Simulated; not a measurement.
## Run report: Si2H8O, molecular dynamics (part 1 of 4)

The run: molecular dynamics of Si2H8O. Method and program: RKS PBE/def2-SVP.

It belongs to a series of runs on one base structure; here: dynamics from the highest image of the converged band.

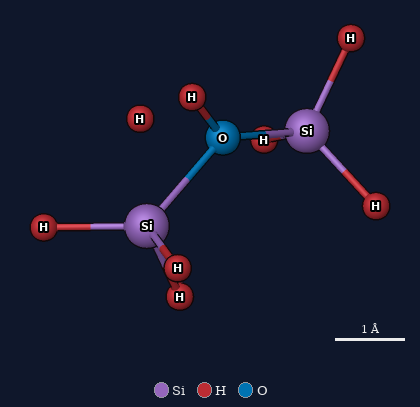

**Figure 1.** The structure as given in the input (ball-and-stick view, seen at a tilt). Bond lengths as drawn: H–O 1.12 Å, H–Si 1.50 to 1.53 Å and O–Si 1.72 to 1.93 Å.

**The input**
```yaml
crystal:
  periodic: [false, false, false]
  atoms:
    - { symbol: Si, position_ang: [-0.01898, 0.104564, -0.078513] }
    - { symbol: H, position_ang: [-0.238747, 0.631903, 1.555417] }
    - { symbol: H, position_ang: [1.247356, -0.61648, 0.305092] }
    - { symbol: H, position_ang: [0.2121, 1.528124, -0.517597] }
    - { symbol: H, position_ang: [-0.410415, -0.583435, -1.385349] }
    - { symbol: O, position_ang: [-1.733887, -0.465077, 0.605213] }
    - { symbol: Si, position_ang: [-3.229623, -1.14878, 0.088308] }
    - { symbol: H, position_ang: [-3.067332, -2.624404, -0.120442] }
    - { symbol: H, position_ang: [-4.208848, -0.879823, 1.190991] }
    - { symbol: H, position_ang: [-3.665409, -0.481636, -1.181152] }
    - { symbol: H, position_ang: [-1.279117, 0.102245, 1.45523] }
basis:
  gaussian: { orbitals: def2-SVP }
hamiltonian:
  xc: pbe
md:
  timestep: 0.5
  n_steps: 200
  ensemble: nve
  temperature: 300.0
  initial_velocities: maxwell_boltzmann
  seed: 11426
```

Launch command:
```bash
dft run input.yaml --threads 2 --pin off --max-ram 3072MiB --backend cpu --events-out ev --progress --plain --runs-dir out
```

**Output**
```
Engine: dft, aarch64-unknown-linux-gnu
Functional definition: PBE
  parameter kappa = 0.804
  parameter beta = 0.06672455060314922
  exchange = pbe_x(kappa = kappa, mu = beta*pi^2/3)
  correlation = pbe_c(beta = beta)
999 factors; their error is unknown
mean field evaluation 1: about -17909.8057 eV, gradient 4.6e1 eV
mean field evaluation 2: about -17893.2800 eV, gradient 1.0e2 eV
mean field evaluation 4: about -17913.8313 eV, gradient 3.1e0 eV
mean field evaluation 8: about -17913.8714 eV, gradient 2.9e-2 eV
mean field evaluation 16: about -17913.7998 eV, gradient 1.8e-5 eV
mean field -17913.79983345 eV, -658.3200014695 hartree, gradient 1.8e-5 eV, S^2 0.000000; 0 other end points of the search recorded, 0 dependent functions left out
the calculation of the forces begins
reference -17913.79987331 eV, -658.3200029345 hartree; 22, 22 occupied and 68, 68 virtual orbitals, 999 factors
md step     0: t =     0.00 fs  T =   300.0 K  F+E_penalty+E_count = -17913.79983345 eV  E_kin = 0.349002 eV  conserved = -17913.45083145 eV  (25 SCF iters)
these checks for a lower state are left out or cut short: starts, cluster_reference, orbital_swaps, neighbouring_geometries, increment
999 factors; their error is unknown
mean field -17913.79453788 eV, -658.3198068611 hartree, gradient 1.0e-5 eV, S^2 0.000000; 0 other end points of the search recorded, 0 dependent functions left out
the calculation of the forces begins
reference -17913.79457769 eV, -658.3198083241 hartree; 22, 22 occupied and 68, 68 virtual orbitals, 999 factors
md step     1: t =     0.50 fs  T =   295.5 K  F+E_penalty+E_count = -17913.79453788 eV  E_kin = 0.343728 eV  conserved = -17913.45081031 eV  (28 SCF iters)
[... from here on the SCF iterations and repeated set-up lines of each step are left out, up to the last step ...]
md step     2: t =     1.00 fs  T =   282.4 K  F+E_penalty+E_count = -17913.77926984 eV  E_kin = 0.328577 eV  conserved = -17913.45069235 eV  (29 SCF iters)
md step     3: t =     1.50 fs  T =   262.6 K  F+E_penalty+E_count = -17913.75598757 eV  E_kin = 0.305496 eV  conserved = -17913.45049138 eV  (28 SCF iters)
md step     4: t =     2.00 fs  T =   238.7 K  F+E_penalty+E_count = -17913.72794317 eV  E_kin = 0.277707 eV  conserved = -17913.45023617 eV  (28 SCF iters)
md step     5: t =     2.50 fs  T =   214.3 K  F+E_penalty+E_count = -17913.69922036 eV  E_kin = 0.249251 eV  conserved = -17913.44996908 eV  (28 SCF iters)
md step     6: t =     3.00 fs  T =   192.8 K  F+E_penalty+E_count = -17913.67406756 eV  E_kin = 0.224330 eV  conserved = -17913.44973783 eV  (28 SCF iters)
md step     7: t =     3.50 fs  T =   177.6 K  F+E_penalty+E_count = -17913.65615312 eV  E_kin = 0.206568 eV  conserved = -17913.44958472 eV  (29 SCF iters)
md step     8: t =     4.00 fs  T =   170.5 K  F+E_penalty+E_count = -17913.64790873 eV  E_kin = 0.198372 eV  conserved = -17913.44953676 eV  (29 SCF iters)
md step     9: t =     4.50 fs  T =   172.4 K  F+E_penalty+E_count = -17913.65011366 eV  E_kin = 0.200514 eV  conserved = -17913.44959987 eV  (29 SCF iters)
md step    10: t =     5.00 fs  T =   182.3 K  F+E_penalty+E_count = -17913.66180446 eV  E_kin = 0.212044 eV  conserved = -17913.44976019 eV  (28 SCF iters)
md step    11: t =     5.50 fs  T =   198.1 K  F+E_penalty+E_count = -17913.68049343 eV  E_kin = 0.230502 eV  conserved = -17913.44999131 eV  (29 SCF iters)
md step    12: t =     6.00 fs  T =   216.9 K  F+E_penalty+E_count = -17913.70259774 eV  E_kin = 0.252337 eV  conserved = -17913.45026122 eV  (29 SCF iters)
md step    13: t =     6.50 fs  T =   235.0 K  F+E_penalty+E_count = -17913.72397101 eV  E_kin = 0.273436 eV  conserved = -17913.45053536 eV  (28 SCF iters)
md step    14: t =     7.00 fs  T =   249.0 K  F+E_penalty+E_count = -17913.74049054 eV  E_kin = 0.289718 eV  conserved = -17913.45077240 eV  (29 SCF iters)
md step    15: t =     7.50 fs  T =   256.0 K  F+E_penalty+E_count = -17913.74875364 eV  E_kin = 0.297838 eV  conserved = -17913.45091533 eV  (28 SCF iters)
md step    16: t =     8.00 fs  T =   254.5 K  F+E_penalty+E_count = -17913.74697440 eV  E_kin = 0.296081 eV  conserved = -17913.45089365 eV  (28 SCF iters)
md step    17: t =     8.50 fs  T =   245.3 K  F+E_penalty+E_count = -17913.73600251 eV  E_kin = 0.285346 eV  conserved = -17913.45065666 eV  (25 SCF iters)
md step    18: t =     9.00 fs  T =   231.9 K  F+E_penalty+E_count = -17913.71995871 eV  E_kin = 0.269724 eV  conserved = -17913.45023474 eV  (27 SCF iters)
md step    19: t =     9.50 fs  T =   219.9 K  F+E_penalty+E_count = -17913.70560109 eV  E_kin = 0.255816 eV  conserved = -17913.44978518 eV  (28 SCF iters)
md step    20: t =    10.00 fs  T =   215.2 K  F+E_penalty+E_count = -17913.69987044 eV  E_kin = 0.250332 eV  conserved = -17913.44953798 eV  (28 SCF iters)
md step    21: t =    10.50 fs  T =   220.8 K  F+E_penalty+E_count = -17913.70651360 eV  E_kin = 0.256880 eV  conserved = -17913.44963313 eV  (28 SCF iters)
md step    22: t =    11.00 fs  T =   235.6 K  F+E_penalty+E_count = -17913.72409400 eV  E_kin = 0.274094 eV  conserved = -17913.44999965 eV  (28 SCF iters)
md step    23: t =    11.50 fs  T =   255.0 K  F+E_penalty+E_count = -17913.74706411 eV  E_kin = 0.296652 eV  conserved = -17913.45041255 eV  (28 SCF iters)
md step    24: t =    12.00 fs  T =   273.7 K  F+E_penalty+E_count = -17913.76908332 eV  E_kin = 0.318416 eV  conserved = -17913.45066767 eV  (28 SCF iters)
md step    25: t =    12.50 fs  T =   288.3 K  F+E_penalty+E_count = -17913.78610515 eV  E_kin = 0.335409 eV  conserved = -17913.45069615 eV  (28 SCF iters)
md step    26: t =    13.00 fs  T =   298.3 K  F+E_penalty+E_count = -17913.79752492 eV  E_kin = 0.346973 eV  conserved = -17913.45055216 eV  (28 SCF iters)
md step    27: t =    13.50 fs  T =   305.3 K  F+E_penalty+E_count = -17913.80547021 eV  E_kin = 0.355134 eV  conserved = -17913.45033662 eV  (28 SCF iters)
md step    28: t =    14.00 fs  T =   312.2 K  F+E_penalty+E_count = -17913.81328675 eV  E_kin = 0.363148 eV  conserved = -17913.45013873 eV  (27 SCF iters)
md step    29: t =    14.50 fs  T =   321.6 K  F+E_penalty+E_count = -17913.82412286 eV  E_kin = 0.374105 eV  conserved = -17913.45001831 eV  (27 SCF iters)
md step    30: t =    15.00 fs  T =   335.2 K  F+E_penalty+E_count = -17913.83996294 eV  E_kin = 0.389959 eV  conserved = -17913.45000404 eV  (27 SCF iters)
md step    31: t =    15.50 fs  T =   353.3 K  F+E_penalty+E_count = -17913.86110686 eV  E_kin = 0.410997 eV  conserved = -17913.45011030 eV  (27 SCF iters)
md step    32: t =    16.00 fs  T =   374.4 K  F+E_penalty+E_count = -17913.88593902 eV  E_kin = 0.435602 eV  conserved = -17913.45033673 eV  (27 SCF iters)
md step    33: t =    16.50 fs  T =   395.7 K  F+E_penalty+E_count = -17913.91096704 eV  E_kin = 0.460307 eV  conserved = -17913.45065967 eV  (27 SCF iters)
md step    34: t =    17.00 fs  T =   412.8 K  F+E_penalty+E_count = -17913.93128276 eV  E_kin = 0.480276 eV  conserved = -17913.45100688 eV  (27 SCF iters)
md step    35: t =    17.50 fs  T =   421.7 K  F+E_penalty+E_count = -17913.94177999 eV  E_kin = 0.490538 eV  conserved = -17913.45124222 eV  (27 SCF iters)
md step    36: t =    18.00 fs  T =   419.6 K  F+E_penalty+E_count = -17913.93932458 eV  E_kin = 0.488138 eV  conserved = -17913.45118685 eV  (24 SCF iters)
md step    37: t =    18.50 fs  T =   408.0 K  F+E_penalty+E_count = -17913.92539019 eV  E_kin = 0.474654 eV  conserved = -17913.45073573 eV  (27 SCF iters)
md step    38: t =    19.00 fs  T =   393.2 K  F+E_penalty+E_count = -17913.90739484 eV  E_kin = 0.457373 eV  conserved = -17913.45002204 eV  (26 SCF iters)
md step    39: t =    19.50 fs  T =   384.2 K  F+E_penalty+E_count = -17913.89643365 eV  E_kin = 0.446985 eV  conserved = -17913.44944840 eV  (26 SCF iters)
md step    40: t =    20.00 fs  T =   388.4 K  F+E_penalty+E_count = -17913.90123259 eV  E_kin = 0.451821 eV  conserved = -17913.44941160 eV  (27 SCF iters)
md step    41: t =    20.50 fs  T =   406.1 K  F+E_penalty+E_count = -17913.92238440 eV  E_kin = 0.472455 eV  conserved = -17913.44992982 eV  (27 SCF iters)
md step    42: t =    21.00 fs  T =   431.0 K  F+E_penalty+E_count = -17913.95207765 eV  E_kin = 0.501456 eV  conserved = -17913.45062211 eV  (27 SCF iters)
md step    43: t =    21.50 fs  T =   454.3 K  F+E_penalty+E_count = -17913.97961563 eV  E_kin = 0.528548 eV  conserved = -17913.45106802 eV  (27 SCF iters)
md step    44: t =    22.00 fs  T =   469.9 K  F+E_penalty+E_count = -17913.99772429 eV  E_kin = 0.546618 eV  conserved = -17913.45110674 eV  (26 SCF iters)
md step    45: t =    22.50 fs  T =   476.6 K  F+E_penalty+E_count = -17914.00524498 eV  E_kin = 0.554412 eV  conserved = -17913.45083266 eV  (27 SCF iters)
md step    46: t =    23.00 fs  T =   477.6 K  F+E_penalty+E_count = -17914.00599082 eV  E_kin = 0.555558 eV  conserved = -17913.45043268 eV  (26 SCF iters)
md step    47: t =    23.50 fs  T =   477.9 K  F+E_penalty+E_count = -17914.00598926 eV  E_kin = 0.555927 eV  conserved = -17913.45006259 eV  (27 SCF iters)
md step    48: t =    24.00 fs  T =   482.4 K  F+E_penalty+E_count = -17914.01098918 eV  E_kin = 0.561173 eV  conserved = -17913.44981636 eV  (27 SCF iters)
md step    49: t =    24.50 fs  T =   494.4 K  F+E_penalty+E_count = -17914.02487093 eV  E_kin = 0.575132 eV  conserved = -17913.44973887 eV  (27 SCF iters)
md step    50: t =    25.00 fs  T =   514.9 K  F+E_penalty+E_count = -17914.04885422 eV  E_kin = 0.599011 eV  conserved = -17913.44984303 eV  (27 SCF iters)
md step    51: t =    25.50 fs  T =   542.5 K  F+E_penalty+E_count = -17914.08126309 eV  E_kin = 0.631146 eV  conserved = -17913.45011734 eV  (27 SCF iters)
md step    52: t =    26.00 fs  T =   573.6 K  F+E_penalty+E_count = -17914.11778044 eV  E_kin = 0.667274 eV  conserved = -17913.45050667 eV  (27 SCF iters)
md step    53: t =    26.50 fs  T =   603.0 K  F+E_penalty+E_count = -17914.15241842 eV  E_kin = 0.701526 eV  conserved = -17913.45089267 eV  (27 SCF iters)
md step    54: t =    27.00 fs  T =   626.1 K  F+E_penalty+E_count = -17914.17948998 eV  E_kin = 0.728402 eV  conserved = -17913.45108807 eV  (25 SCF iters)
md step    55: t =    27.50 fs  T =   640.9 K  F+E_penalty+E_count = -17914.19649973 eV  E_kin = 0.745590 eV  conserved = -17913.45091000 eV  (26 SCF iters)
md step    56: t =    28.00 fs  T =   650.2 K  F+E_penalty+E_count = -17914.20673308 eV  E_kin = 0.756385 eV  conserved = -17913.45034837 eV  (27 SCF iters)
md step    57: t =    28.50 fs  T =   661.4 K  F+E_penalty+E_count = -17914.21908491 eV  E_kin = 0.769382 eV  conserved = -17913.44970293 eV  (27 SCF iters)
md step    58: t =    29.00 fs  T =   682.4 K  F+E_penalty+E_count = -17914.24336961 eV  E_kin = 0.793918 eV  conserved = -17913.44945152 eV  (27 SCF iters)
md step    59: t =    29.50 fs  T =   716.5 K  F+E_penalty+E_count = -17914.28332222 eV  E_kin = 0.833492 eV  conserved = -17913.44983004 eV  (27 SCF iters)
md step    60: t =    30.00 fs  T =   758.7 K  F+E_penalty+E_count = -17914.33324699 eV  E_kin = 0.882668 eV  conserved = -17913.45057850 eV  (27 SCF iters)
md step    61: t =    30.50 fs  T =   799.9 K  F+E_penalty+E_count = -17914.38177359 eV  E_kin = 0.930574 eV  conserved = -17913.45119954 eV  (26 SCF iters)
md step    62: t =    31.00 fs  T =   832.0 K  F+E_penalty+E_count = -17914.41922173 eV  E_kin = 0.967847 eV  conserved = -17913.45137515 eV  (26 SCF iters)
md step    63: t =    31.50 fs  T =   852.2 K  F+E_penalty+E_count = -17914.44252417 eV  E_kin = 0.991406 eV  conserved = -17913.45111809 eV  (27 SCF iters)
md step    64: t =    32.00 fs  T =   863.6 K  F+E_penalty+E_count = -17914.45533154 eV  E_kin = 1.004699 eV  conserved = -17913.45063221 eV  (26 SCF iters)
md step    65: t =    32.50 fs  T =   872.4 K  F+E_penalty+E_count = -17914.46506912 eV  E_kin = 1.014932 eV  conserved = -17913.45013680 eV  (26 SCF iters)
md step    66: t =    33.00 fs  T =   885.1 K  F+E_penalty+E_count = -17914.47951216 eV  E_kin = 1.029723 eV  conserved = -17913.44978877 eV  (26 SCF iters)
md step    67: t =    33.50 fs  T =   906.5 K  F+E_penalty+E_count = -17914.50422537 eV  E_kin = 1.054553 eV  conserved = -17913.44967276 eV  (27 SCF iters)
md step    68: t =    34.00 fs  T =   938.1 K  F+E_penalty+E_count = -17914.54111506 eV  E_kin = 1.091297 eV  conserved = -17913.44981843 eV  (26 SCF iters)
md step    69: t =    34.50 fs  T =   978.0 K  F+E_penalty+E_count = -17914.58791992 eV  E_kin = 1.137714 eV  conserved = -17913.45020607 eV  (26 SCF iters)
md step    70: t =    35.00 fs  T =  1021.0 K  F+E_penalty+E_count = -17914.63856349 eV  E_kin = 1.187806 eV  conserved = -17913.45075793 eV  (26 SCF iters)
md step    71: t =    35.50 fs  T =  1060.1 K  F+E_penalty+E_count = -17914.68451537 eV  E_kin = 1.233203 eV  conserved = -17913.45131247 eV  (26 SCF iters)
md step    72: t =    36.00 fs  T =  1088.1 K  F+E_penalty+E_count = -17914.71744220 eV  E_kin = 1.265815 eV  conserved = -17913.45162720 eV  (26 SCF iters)
md step    73: t =    36.50 fs  T =  1101.6 K  F+E_penalty+E_count = -17914.73299616 eV  E_kin = 1.281535 eV  conserved = -17913.45146125 eV  (23 SCF iters)
md step    74: t =    37.00 fs  T =  1103.3 K  F+E_penalty+E_count = -17914.73430348 eV  E_kin = 1.283523 eV  conserved = -17913.45078058 eV  (26 SCF iters)
md step    75: t =    37.50 fs  T =  1102.1 K  F+E_penalty+E_count = -17914.73209999 eV  E_kin = 1.282157 eV  conserved = -17913.44994316 eV  (26 SCF iters)
md step    76: t =    38.00 fs  T =  1108.5 K  F+E_penalty+E_count = -17914.73911709 eV  E_kin = 1.289568 eV  conserved = -17913.44954875 eV  (27 SCF iters)
md step    77: t =    38.50 fs  T =  1127.2 K  F+E_penalty+E_count = -17914.76128178 eV  E_kin = 1.311375 eV  conserved = -17913.44990698 eV  (26 SCF iters)
md step    78: t =    39.00 fs  T =  1154.1 K  F+E_penalty+E_count = -17914.79326858 eV  E_kin = 1.342555 eV  conserved = -17913.45071372 eV  (26 SCF iters)
md step    79: t =    39.50 fs  T =  1178.9 K  F+E_penalty+E_count = -17914.82284083 eV  E_kin = 1.371464 eV  conserved = -17913.45137699 eV  (26 SCF iters)
md step    80: t =    40.00 fs  T =  1193.1 K  F+E_penalty+E_count = -17914.83954729 eV  E_kin = 1.388003 eV  conserved = -17913.45154388 eV  (26 SCF iters)
md step    81: t =    40.50 fs  T =  1194.0 K  F+E_penalty+E_count = -17914.84026403 eV  E_kin = 1.389015 eV  conserved = -17913.45124919 eV  (26 SCF iters)
md step    82: t =    41.00 fs  T =  1184.8 K  F+E_penalty+E_count = -17914.82904184 eV  E_kin = 1.378311 eV  conserved = -17913.45073086 eV  (26 SCF iters)
md step    83: t =    41.50 fs  T =  1172.0 K  F+E_penalty+E_count = -17914.81367058 eV  E_kin = 1.363447 eV  conserved = -17913.45022352 eV  (26 SCF iters)
md step    84: t =    42.00 fs  T =  1162.3 K  F+E_penalty+E_count = -17914.80200796 eV  E_kin = 1.352129 eV  conserved = -17913.44987906 eV  (26 SCF iters)
md step    85: t =    42.50 fs  T =  1160.2 K  F+E_penalty+E_count = -17914.79945699 eV  E_kin = 1.349685 eV  conserved = -17913.44977177 eV  (27 SCF iters)
md step    86: t =    43.00 fs  T =  1167.1 K  F+E_penalty+E_count = -17914.80766693 eV  E_kin = 1.357744 eV  conserved = -17913.44992336 eV  (26 SCF iters)
md step    87: t =    43.50 fs  T =  1181.0 K  F+E_penalty+E_count = -17914.82416545 eV  E_kin = 1.373858 eV  conserved = -17913.45030793 eV  (27 SCF iters)
md step    88: t =    44.00 fs  T =  1196.6 K  F+E_penalty+E_count = -17914.84285303 eV  E_kin = 1.392021 eV  conserved = -17913.45083221 eV  (26 SCF iters)
md step    89: t =    44.50 fs  T =  1207.1 K  F+E_penalty+E_count = -17914.85562656 eV  E_kin = 1.404320 eV  conserved = -17913.45130652 eV  (26 SCF iters)
md step    90: t =    45.00 fs  T =  1206.9 K  F+E_penalty+E_count = -17914.85545314 eV  E_kin = 1.403988 eV  conserved = -17913.45146487 eV  (27 SCF iters)
md step    91: t =    45.50 fs  T =  1194.3 K  F+E_penalty+E_count = -17914.84043708 eV  E_kin = 1.389341 eV  conserved = -17913.45109565 eV  (24 SCF iters)
md step    92: t =    46.00 fs  T =  1174.6 K  F+E_penalty+E_count = -17914.81671561 eV  E_kin = 1.366423 eV  conserved = -17913.45029250 eV  (26 SCF iters)
md step    93: t =    46.50 fs  T =  1158.0 K  F+E_penalty+E_count = -17914.79667676 eV  E_kin = 1.347123 eV  conserved = -17913.44955384 eV  (26 SCF iters)
md step    94: t =    47.00 fs  T =  1153.5 K  F+E_penalty+E_count = -17914.79140664 eV  E_kin = 1.341959 eV  conserved = -17913.44944799 eV  (27 SCF iters)
md step    95: t =    47.50 fs  T =  1162.5 K  F+E_penalty+E_count = -17914.80248276 eV  E_kin = 1.352435 eV  conserved = -17913.45004769 eV  (26 SCF iters)
md step    96: t =    48.00 fs  T =  1177.7 K  F+E_penalty+E_count = -17914.82093603 eV  E_kin = 1.370077 eV  conserved = -17913.45085952 eV  (26 SCF iters)
md step    97: t =    48.50 fs  T =  1188.8 K  F+E_penalty+E_count = -17914.83436417 eV  E_kin = 1.383029 eV  conserved = -17913.45133544 eV  (26 SCF iters)
md step    98: t =    49.00 fs  T =  1189.5 K  F+E_penalty+E_count = -17914.83509912 eV  E_kin = 1.383799 eV  conserved = -17913.45130055 eV  (27 SCF iters)
md step    99: t =    49.50 fs  T =  1179.6 K  F+E_penalty+E_count = -17914.82320308 eV  E_kin = 1.372290 eV  conserved = -17913.45091300 eV  (26 SCF iters)
md step   100: t =    50.00 fs  T =  1163.9 K  F+E_penalty+E_count = -17914.80439943 eV  E_kin = 1.353974 eV  conserved = -17913.45042503 eV  (27 SCF iters)
md step   101: t =    50.50 fs  T =  1148.6 K  F+E_penalty+E_count = -17914.78628633 eV  E_kin = 1.336262 eV  conserved = -17913.45002392 eV  (27 SCF iters)
md step   102: t =    51.00 fs  T =  1139.4 K  F+E_penalty+E_count = -17914.77529871 eV  E_kin = 1.325494 eV  conserved = -17913.44980444 eV  (27 SCF iters)
md step   103: t =    51.50 fs  T =  1139.2 K  F+E_penalty+E_count = -17914.77502261 eV  E_kin = 1.325219 eV  conserved = -17913.44980385 eV  (26 SCF iters)
md step   104: t =    52.00 fs  T =  1148.0 K  F+E_penalty+E_count = -17914.78550880 eV  E_kin = 1.335486 eV  conserved = -17913.45002302 eV  (27 SCF iters)
md step   105: t =    52.50 fs  T =  1162.9 K  F+E_penalty+E_count = -17914.80325756 eV  E_kin = 1.352832 eV  conserved = -17913.45042569 eV  (27 SCF iters)
md step   106: t =    53.00 fs  T =  1178.5 K  F+E_penalty+E_count = -17914.82191161 eV  E_kin = 1.371005 eV  conserved = -17913.45090641 eV  (27 SCF iters)
md step   107: t =    53.50 fs  T =  1188.6 K  F+E_penalty+E_count = -17914.83405586 eV  E_kin = 1.382785 eV  conserved = -17913.45127061 eV  (27 SCF iters)
md step   108: t =    54.00 fs  T =  1188.9 K  F+E_penalty+E_count = -17914.83433847 eV  E_kin = 1.383066 eV  conserved = -17913.45127228 eV  (27 SCF iters)
```

Timing: the PBE/def2-SVP dynamics run behind this (11 atoms in its input) needed 3.5 min of wall time on 2 threads of Arm Neoverse V2, with a peak memory of 0.11 GiB. The host was shared, so the time is rough. The program was a development build.
